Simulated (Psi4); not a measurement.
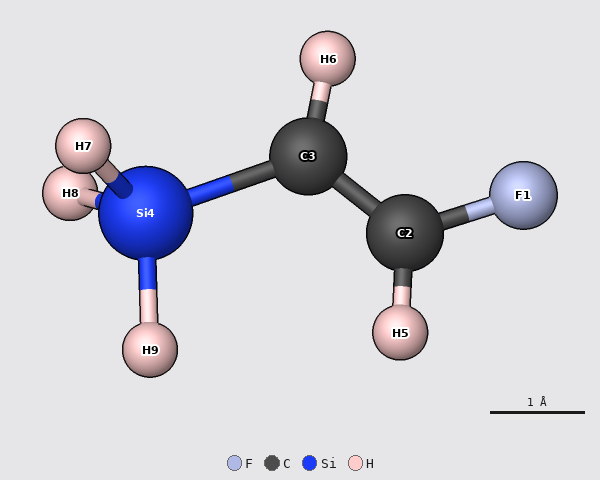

Fig. 1: The input geometry (ball-and-stick view, seen at a tilt; atoms are numbered from 1 in the order of the input).

# Molecular dynamics of C2H5FSi (part 1 of 2)

C2H5FSi, SMILES FC=C[SiH3], computed with PBE/6-31G, RKS, dispersion D4 (Psi4 1.11).

The geometry comes from this level: PBE0-D4/def2-TZVP.

Input (run_ase.py)
```python
import numpy as np
from ase.calculators.psi4 import Psi4
from ase.io import read
from ase import units
from ase.md.velocitydistribution import MaxwellBoltzmannDistribution, Stationary
from ase.md.verlet import VelocityVerlet

atoms = read('c2h5fsi.xyz')
calc = Psi4(atoms=atoms, method='pbe-d4', basis='6-31G', memory='1600MB', num_threads=1, charge=0, multiplicity=1, label='calc', reference='rks')
atoms.calc = calc

MaxwellBoltzmannDistribution(atoms, temperature_K=100.0, rng=np.random.default_rng(486))
Stationary(atoms)
dyn = VelocityVerlet(atoms, 0.25 * units.fs)
def show():
    ep, ek = atoms.get_potential_energy(), atoms.get_kinetic_energy()
    print(f'step {dyn.nsteps:3d}  Epot {ep:14.6f}  Ekin {ek:9.6f}  Etot {ep + ek:14.6f} eV  T {atoms.get_temperature():7.1f} K')
dyn.attach(show)
dyn.run(15)
```

File c2h5fsi.xyz
```
9
C2H5FSi
F     -1.259900     2.360900     0.506400
C     -0.578300     1.355000    -0.048000
C     -0.336700     0.219900     0.584900
Si     0.614100    -1.145000    -0.228900
H     -0.264200     1.599600    -1.058100
H     -0.716100     0.118100     1.598600
H      1.843700    -1.465600     0.542800
H     -0.206700    -2.381600    -0.316300
H      0.992500    -0.707600    -1.598500
```

Launch command:
```bash
python run_ase.py
```

Output
```
gradient() will perform analytic gradient computation.

   => Loading Basis Set <=

    Name: 6-31G
    Role: ORBITAL
    Keyword: BASIS

   => PBE-D4(BJ,EEQ)ATM: Empirical Dispersion <=

        a1 =       0.385750
        a2 =       4.806885
       alp =      16.000000
        s6 =       1.000000
        s8 =       0.959481
        s9 =       1.000000
        ga =       3.000000
        gc =       2.000000
        wf =       6.000000

         ---------------------------------------------------------
                                   SCF
                              RKS Reference
                        1 Threads,   1525 MiB Core
         ---------------------------------------------------------

  ==> Geometry <==

    Molecular point group: c1
    Full point group: C1

    Geometry (in Angstrom), charge = 0, multiplicity = 1:

       Center              X                  Y                   Z               Mass
    ------------   -----------------  -----------------  -----------------  -----------------
         F           -1.041727386744     1.978714850631     0.397745804457    18.998403162730
         C           -0.360397228385     0.980845842614    -0.167405914217    12.000000000000
         C           -0.131711793756    -0.158656828732     0.473349875087    12.000000000000
         SI           0.818433138440    -1.523338436703    -0.352449310479    27.976926534650
         H           -0.074029333547     1.222772806368    -1.182018146588     1.007825032230
         H           -0.508905483299    -0.258591385371     1.491147170485     1.007825032230
         H            2.107923498589    -1.841221045184     0.480704204543     1.007825032230
         H            0.024787564566    -2.791415531380    -0.368186755707     1.007825032230
         H            1.227711182095    -1.134326038688    -1.778443704012     1.007825032230

  Running in c1 symmetry.

  Rotational constants: A =      1.08332  B =      0.07774  C =      0.07447 [cm^-1]
  Rotational constants: A =  32477.21356  B =   2330.60538  C =   2232.40753 [MHz]
  Nuclear repulsion =  148.320324786293668

  Charge       = 0
  Multiplicity = 1
  Electrons    = 40
  Nalpha       = 20
  Nbeta        = 20

  ==> Algorithm <==

  SCF Algorithm Type is DF.
  DIIS enabled.
  MOM disabled.
  Fractional occupation disabled.
  Guess Type is SAD.
  Energy threshold   = 1.00e-08
  Density threshold  = 1.00e-08
  Integral threshold = 1.00e-12

  ==> Primary Basis <==

  Basis Set: 6-31G
    Blend: 6-31G
    Number of shells: 32
    Number of basis functions: 50
    Number of Cartesian functions: 50
    Spherical Harmonics?: false
    Max angular momentum: 1

  ==> DFT Potential <==

   => LibXC <=

    Version 7.1.2

   => Composite Functional: PBE-D4BJEEQATM <=

    PBE GGA Exchange-Correlation Functional

    Deriv               =              1
    GGA                 =           TRUE
    Meta                =          FALSE

    Exchange Hybrid     =          FALSE
    MP2 Hybrid          =          FALSE

   => Exchange Functionals <=

    1.0000     XC_GGA_X_PBE

   => Correlation Functionals <=

    1.0000     XC_GGA_C_PBE

   => LibXC Density Thresholds  <==

    XC_GGA_C_PBE:  1.00E-12
    XC_GGA_X_PBE:  1.00E-15

   => Molecular Quadrature <=

    Radial Scheme          =       TREUTLER
    Pruning Scheme         =           NONE
    Nuclear Scheme         =       TREUTLER

    Blocking Scheme        =         OCTREE
    BS radius alpha        =              1
    Pruning alpha          =              1
    Radial Points          =             75
    Spherical Points       =            302
    Total Points           =         194795
    Total Blocks           =           1507
    Max Points             =            256
    Max Functions          =             48
    Weights Tolerance      =       1.00E-15

   => Loading Basis Set <=

    Name: (6-31G AUX)
    Role: JKFIT
    Keyword: DF_BASIS_SCF

  ==> Integral Setup <==

  DFHelper Memory: AOs need 0.011 GiB; user supplied 0.889 GiB.
  SCF_SUBTYPE=INCORE selected. In-core MEM_DF algorithm will be used.
  Using in-core AOs.

  ==> MemDFJK: Density-Fitted J/K Matrices <==

    J tasked:                   Yes
    K tasked:                    No
    wK tasked:                   No
    Memory [MiB]:               910
    Algorithm:                 Core
    Schwarz Cutoff:           1E-12
    Mask sparsity (%):       3.6000
    Fitting Condition:        1E-10

   => Auxiliary Basis Set <=

  Basis Set: (6-31G AUX)
    Blend: CC-PVDZ-JKFIT
    Number of shells: 153
    Number of basis functions: 498
    Number of Cartesian functions: 498
    Spherical Harmonics?: false
    Max angular momentum: 3

  Cached 100.0% of DFT collocation blocks in 0.229 [GiB].

  Minimum eigenvalue in the overlap matrix is 6.3405810040E-03.
  Reciprocal condition number of the overlap matrix is 1.3870885227E-03.
    Using symmetric orthogonalization.

  ==> Pre-Iterations <==

  SCF Guess: Superposition of Atomic Densities via on-the-fly atomic UHF (no occupation information).

   -------------------------
    Irrep   Nso     Nmo
   -------------------------
     A         50      50
   -------------------------
    Total      50      50
   -------------------------

  ==> Iterations <==

                           Total Energy        Delta E     RMS |[F,P]|

   @DF-RKS iter SAD:  -467.67395469959797   -4.67674e+02   0.00000e+00
   @DF-RKS iter   1:  -467.81301702734044   -1.39062e-01   1.35748e-02 DIIS/ADIIS
   @DF-RKS iter   2:  -467.36274390055962    4.50273e-01   1.98490e-02 DIIS/ADIIS
   @DF-RKS iter   3:  -468.03879148452006   -6.76048e-01   5.25155e-03 DIIS/ADIIS
   @DF-RKS iter   4:  -468.06916070265351   -3.03692e-02   2.02454e-03 DIIS/ADIIS
   @DF-RKS iter   5:  -468.07477992534018   -5.61922e-03   2.88368e-04 DIIS/ADIIS
   @DF-RKS iter   6:  -468.07494564797270   -1.65723e-04   8.17860e-05 DIIS
   @DF-RKS iter   7:  -468.07495370141203   -8.05344e-06   2.82872e-05 DIIS
   @DF-RKS iter   8:  -468.07495454618419   -8.44772e-07   6.33446e-06 DIIS
   @DF-RKS iter   9:  -468.07495461608107   -6.98969e-08   8.62681e-07 DIIS
   @DF-RKS iter  10:  -468.07495461738580   -1.30473e-09   1.49352e-07 DIIS
   @DF-RKS iter  11:  -468.07495461742718   -4.13820e-11   3.38504e-08 DIIS
   @DF-RKS iter  12:  -468.07495461742860   -1.42109e-12   5.71826e-09 DIIS
  Energy and wave function converged.

  ==> Post-Iterations <==

   Electrons on quadrature grid:
      Ntotal   =   39.9999703911 ; deviation = -2.961e-05

    Orbital Energies [Eh]
    ---------------------

    Doubly Occupied:

       1A    -65.419397     2A    -24.283784     3A     -9.984701
       4A     -9.899715     5A     -5.071236     6A     -3.481657
       7A     -3.481502     8A     -3.481228     9A     -1.137174
      10A     -0.708885    11A     -0.554693    12A     -0.500887
      13A     -0.465439    14A     -0.416441    15A     -0.401776
      16A     -0.324731    17A     -0.315916    18A     -0.310897
      19A     -0.307264    20A     -0.232907

    Virtual:

      21A     -0.033844    22A      0.021170    23A      0.039535
      24A      0.061145    25A      0.070233    26A      0.082532
      27A      0.119941    28A      0.170454    29A      0.194363
      30A      0.201412    31A      0.217703    32A      0.308264
      33A      0.358072    34A      0.515448    35A      0.519613
      36A      0.566134    37A      0.591466    38A      0.641549
      39A      0.803166    40A      0.842508    41A      0.863864
      42A      0.923245    43A      0.934989    44A      0.947331
      45A      1.040063    46A      1.109018    47A      1.186356
      48A      1.275531    49A      1.385137    50A      2.007159

    Final Occupation by Irrep:
              A
    DOCC [    20 ]
    NA   [    20 ]
    NB   [    20 ]

  @DF-RKS Final Energy:  -468.07495461742860

   => Energetics <=

    Nuclear Repulsion Energy =            148.3203247862936678
    One-Electron Energy =                -940.1442994162728155
    Two-Electron Energy =                 367.4239091440011862
    DFT Exchange-Correlation Energy =     -43.6693237464646700
    Empirical Dispersion Energy =          -0.0055653849859736
    VV10 Nonlocal Energy =                  0.0000000000000000
    Total Energy =                       -468.0749546174286024

Computation Completed

Properties will be evaluated at   0.000000,   0.000000,   0.000000 [a0]

Properties computed using the SCF density matrix

 Multipole Moments:

 ------------------------------------------------------------------------------------
     Multipole            Electronic (a.u.)      Nuclear  (a.u.)        Total (a.u.)
 ------------------------------------------------------------------------------------

 L = 1.  Multiply by 2.5417464519 to convert [e a0] to [Debye]
 Dipole X            :         -3.5355018            3.6043705            0.0688687
 Dipole Y            :          6.2765571           -6.4023006           -0.1257435
 Dipole Z            :          1.4615161           -1.6548550           -0.1933389
 Magnitude           :                                                    0.2406954

 ------------------------------------------------------------------------------------

	total time  =          3 seconds =       0.05 minutes

         ------------------------------------------------------------
                                   SCF GRAD
         ------------------------------------------------------------

  ==> Geometry <==

    Molecular point group: c1
    Full point group: C1

    Geometry (in Angstrom), charge = 0, multiplicity = 1:

       Center              X                  Y                   Z               Mass
    ------------   -----------------  -----------------  -----------------  -----------------
         F           -1.041727386744     1.978714850631     0.397745804457    18.998403162730
         C           -0.360397228385     0.980845842614    -0.167405914217    12.000000000000
         C           -0.131711793756    -0.158656828732     0.473349875087    12.000000000000
         SI           0.818433138440    -1.523338436703    -0.352449310479    27.976926534650
         H           -0.074029333547     1.222772806368    -1.182018146588     1.007825032230
         H           -0.508905483299    -0.258591385371     1.491147170485     1.007825032230
         H            2.107923498589    -1.841221045184     0.480704204543     1.007825032230
         H            0.024787564566    -2.791415531380    -0.368186755707     1.007825032230
         H            1.227711182095    -1.134326038688    -1.778443704012     1.007825032230

  Nuclear repulsion =  148.320324786293668

  ==> Basis Set <==

  Basis Set: 6-31G
    Blend: 6-31G
    Number of shells: 32
    Number of basis functions: 50
    Number of Cartesian functions: 50
    Spherical Harmonics?: false
    Max angular momentum: 1

  ==> DFJKGrad: Density-Fitted SCF Gradients <==

    Gradient:                    1
    J tasked:                  Yes
    K tasked:                   No
    wK tasked:                  No
    Integrals threads:           1
    Memory [MiB]:             1144
    Schwarz Cutoff:          1E-12
    Fitting Condition:       1E-10

   => Auxiliary Basis Set <=

  Basis Set: (6-31G AUX)
    Blend: CC-PVDZ-JKFIT
    Number of shells: 153
    Number of basis functions: 498
    Number of Cartesian functions: 498
    Spherical Harmonics?: false
    Max angular momentum: 3

  ==> DFT Potential <==

   => LibXC <=

    Version 7.1.2

   => Composite Functional: PBE-D4BJEEQATM <=

    PBE GGA Exchange-Correlation Functional

    Deriv               =              1
    GGA                 =           TRUE
    Meta                =          FALSE

    Exchange Hybrid     =          FALSE
    MP2 Hybrid          =          FALSE

   => Exchange Functionals <=

    1.0000     XC_GGA_X_PBE

   => Correlation Functionals <=

    1.0000     XC_GGA_C_PBE

   => LibXC Density Thresholds  <==

    XC_GGA_C_PBE:  1.00E-12
    XC_GGA_X_PBE:  1.00E-15

   => Molecular Quadrature <=

    Radial Scheme          =       TREUTLER
    Pruning Scheme         =           NONE
    Nuclear Scheme         =       TREUTLER

    Blocking Scheme        =         OCTREE
    BS radius alpha        =              1
    Pruning alpha          =              1
    Radial Points          =             75
    Spherical Points       =            302
    Total Points           =         194795
    Total Blocks           =           1507
    Max Points             =            256
    Max Functions          =             48
    Weights Tolerance      =       1.00E-15

  -Total Gradient:
     Atom            X                  Y                   Z
    ------   -----------------  -----------------  -----------------
       1        0.026281836275    -0.041659063609    -0.020863951322
       2       -0.013436087656     0.020223461592     0.018461999076
       3       -0.001277404334     0.005921693505    -0.003708717968
       4       -0.023460571886     0.010425695837    -0.003948829373
       5       -0.004587808456    -0.000421053102     0.008331638555
       6        0.000119960022     0.002304404211    -0.003360805178
       7        0.010323809631    -0.002862279303     0.009015130298
       8        0.003440440358     0.005366030476     0.002189496204
       9        0.002530678740     0.000732817265    -0.006017944483

	total time  =          1 seconds =       0.02 minutes
```

Standard output
```
step   0  Epot  -12736.983717  Ekin  0.118404  Etot  -12736.865313 eV  T   101.8 K
step   1  Epot  -12736.981528  Ekin  0.116231  Etot  -12736.865296 eV  T    99.9 K
step   2  Epot  -12736.979104  Ekin  0.113826  Etot  -12736.865277 eV  T    97.8 K
step   3  Epot  -12736.976537  Ekin  0.111281  Etot  -12736.865257 eV  T    95.7 K
step   4  Epot  -12736.973950  Ekin  0.108715  Etot  -12736.865235 eV  T    93.5 K
step   5  Epot  -12736.971477  Ekin  0.106262  Etot  -12736.865215 eV  T    91.3 K
step   6  Epot  -12736.969253  Ekin  0.104057  Etot  -12736.865195 eV  T    89.4 K
step   7  Epot  -12736.967395  Ekin  0.102217  Etot  -12736.865179 eV  T    87.9 K
step   8  Epot  -12736.965994  Ekin  0.100828  Etot  -12736.865166 eV  T    86.7 K
step   9  Epot  -12736.965098  Ekin  0.099942  Etot  -12736.865156 eV  T    85.9 K
step  10  Epot  -12736.964715  Ekin  0.099564  Etot  -12736.865150 eV  T    85.6 K
step  11  Epot  -12736.964810  Ekin  0.099662  Etot  -12736.865148 eV  T    85.7 K
step  12  Epot  -12736.965315  Ekin  0.100166  Etot  -12736.865149 eV  T    86.1 K
```

Cost: the Psi4 run behind this (9 atoms in its input) took 58 s on one thread of Intel Xeon 6975P-C (Granite Rapids). The host was shared with other jobs, which can slow a run.
